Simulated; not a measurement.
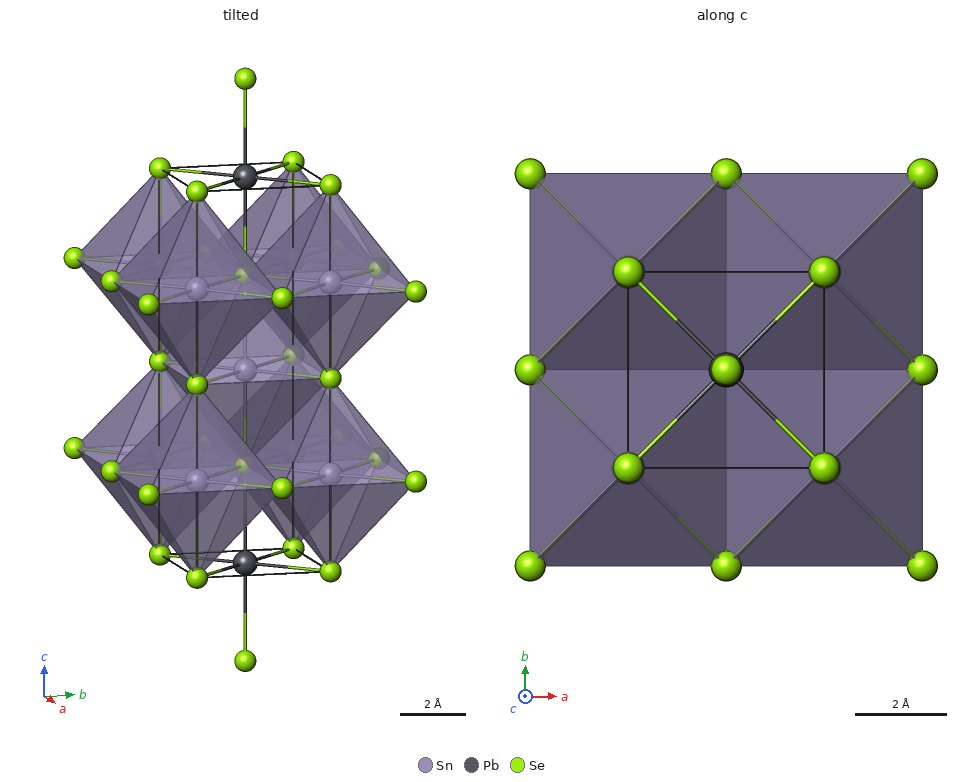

Drawn in the polyhedral manner and seen slightly off an axis and along the c axis. The edges of the conventional unit cell are marked. Some neighbours outside the box are added.

Sn$_{3}$PbSe$_{4}$, space group P4/mmm (No. 123), a = 4.315 Å, b = 4.315 Å, c = 12.208 Å, α = 90.00°, β = 90.00°, γ = 90.00°. It derives from a structure type filled with these elements by a generator (whether the compound takes this form wasn't checked). Earlier steps of the study, as a rule a relaxation of our own, may have changed the cell and positions, so they can lie some per cent off the listed ones. The program was used for an electronic-structure calculation on it.

This one geometry was computed with an electronic-structure code (DFT, plane waves, PAW) at three levels of theory: PBE, r2SCAN and PBE with spin-orbit coupling.

> How does the band gap change with the level of theory?

r2SCAN: a metal; PBE: a gap of 0.03 eV, direct; PBE with spin-orbit coupling: a gap of 0.06 eV, direct.

> Collect the results in a table.

| level | cutoff (eV) | k-mesh of the run's cell | gap (eV) | pressure (GPa) |
| --- | --- | --- | --- | --- |
| PBE | 420 | 8×8×4 | 0.03 | 0.0 |
| r2SCAN | 500 | 8×8×4 | metal | -1.0 |
| PBE with spin-orbit coupling | 420 | 8×8×4 | 0.06 | -0.1 |

Gaps are taken on the k-mesh, the band path or extra points of each run.

Wall-clock times with 8 atoms in the input: PBE single point, 37 s; r2SCAN single point, 67 s; PBE single point with spin-orbit coupling, 4.5 min. They ran on 4 threads of Intel Xeon Platinum 8488C (Sapphire Rapids). This isn't a like-for-like benchmark. The hosts were shared, so the times are rough. The program was a development build.
